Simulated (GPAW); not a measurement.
# CuCl: crystal density minus free atoms

CuCl (space group F4̄3m, No. 216), a = 5.442 Å. The map shows the electron density less that of free, spherical, neutral atoms set at the same places, in a plane through a Cu atom and its nearest Cl neighbour. It comes from a PBE density from GPAW (a 450 eV cutoff and 6 × 6 × 6 k-points). The geometry is the one relaxed with PBE. Red marks more electrons than in the free atoms, blue fewer; grey discs hide the 0.65 Å about each nucleus in or near the plane.

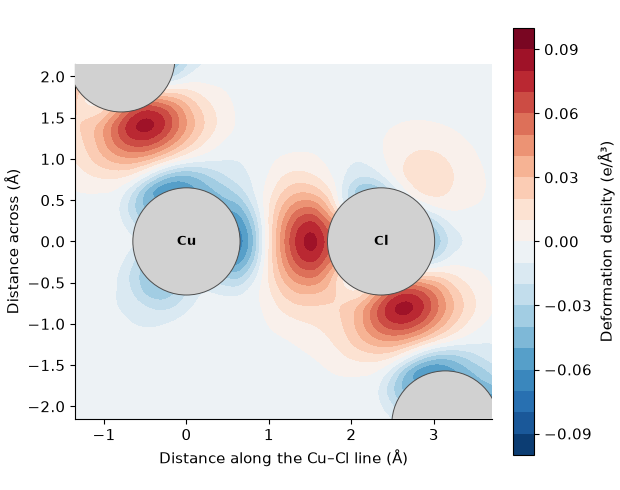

Cu and Cl are 2.36 Å apart. Along the line between them the deformation density peaks 0.84 Å from Cl, at 0.091 e/Å³; halfway it is 0.050 e/Å³. Summed over the region nearest to each atom, the charges are Cl −0.14 e and Cu +0.14 e (positive: electrons lost). Charges counted in this way are much smaller than oxidation numbers.

Values given without a source come from calculations.

Measured cost: 4.1 s on 4 MPI ranks of Arm Neoverse V1, shared host (GPAW, SCF and density, PBE, CuCl, 2 atoms, k-mesh 6×6×6, cutoff 450 eV).
